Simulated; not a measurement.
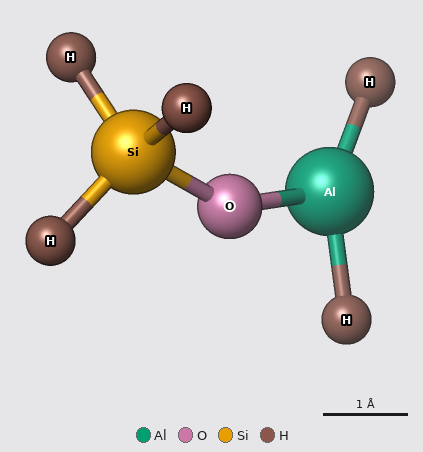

Starting structure of AlSiH₅O. Style: ball-and-stick. Shown from a free direction.

The run was meant to prepare an end point of a later path (reaction) calculation, from a guessed geometry; whether the relaxed structure still is that end point isn't judged here.

All numbers below come from an electronic-structure code, RKS BLYP-D4/def2-SVP.

Input file:
```yaml
crystal:
  periodic: [false, false, false]
  atoms:
    - { symbol: Al, position_ang: [0.443362, 0.083332, -0.395816] }
    - { symbol: O, position_ang: [0.497373, -0.173173, 1.326655] }
    - { symbol: Si, position_ang: [-0.267022, -0.482214, 2.781581] }
    - { symbol: H, position_ang: [-1.449861, -1.396906, 2.602802] }
    - { symbol: H, position_ang: [0.697715, -1.136149, 3.724826] }
    - { symbol: H, position_ang: [-0.756516, 0.795033, 3.407299] }
    - { symbol: H, position_ang: [1.984081, 0.204298, -0.345504] }
    - { symbol: H, position_ang: [-0.805331, 0.125079, -1.372544] }
basis:
  gaussian: { orbitals: def2-SVP }
hamiltonian:
  xc: blyp
  dispersion: d4
relax:
  f_tol: 0.03
  max_steps: 50
```

Launched with:
```bash
dft run input.yaml --threads 1 --pin off --max-ram 2048MiB --backend cpu --events-out ev --progress --plain --runs-dir out
```

### Where does the relaxation end?

The energy falls by 0.534 eV in 9 accepted moves (11 points after the start). The largest force component goes from 1.3 to 0.014 eV/Å. The line search rejected the trial steps at points 6, 8 of the run, counted from 0. The forces were under the threshold at step 5 (counted from 0), but the run went on from there. The atom that moves furthest after the best rigid fit is H7 (0.37 Å). By element the largest moves are H 0.37 Å, O 0.36 Å, Al 0.14 Å, Si 0.12 Å. Among the contacts that change: Al1–H7 1.546 → 1.588 Å, Al1–O2 1.742 → 1.714 Å, O2–Si3 1.672 → 1.666 Å. Bond angles that change, for instance: O2–Al1–H7 87.0° → 117.8°, Al1–O2–Si3 150.8° → 177.4°, H7–Al1–H8 143.4° → 124.2°. The run took 25 s on 1 thread of Arm Neoverse V1, with other jobs on the host, peak memory 0.14 GiB.

History of the run:

```tsv
step	E − E(0), eV	largest force component, eV/Å	note
0	0.0000	1.3159	
1	-0.3275	0.8112	
2	-0.4913	0.4883	
3	-0.5035	1.1356	
4	-0.5293	0.1173	
5	-0.5323	0.0103	
6	-0.5303	0.1746	rejected
7	-0.5328	0.0757	
8	-0.5306	0.1398	rejected
9	-0.5336	0.0443	
10	-0.5343	0.0026	
11	-0.5345	0.0143
```

Final geometry:

```xyz
8

Al    0.5730    0.0879   -0.3404
O     0.1364   -0.2020    1.2911
Si   -0.3584   -0.5029    2.8528
H    -1.5631   -1.4012    2.8598
H     0.7411   -1.1717    3.6272
H    -0.7132    0.7876    3.5341
H     2.1060    0.3506   -0.6607
H    -0.5780    0.0711   -1.4346
```

After the run, drawn alike:

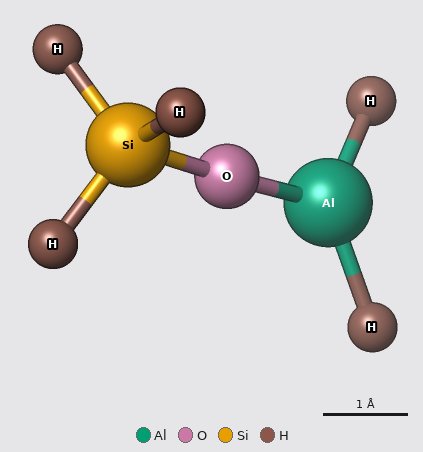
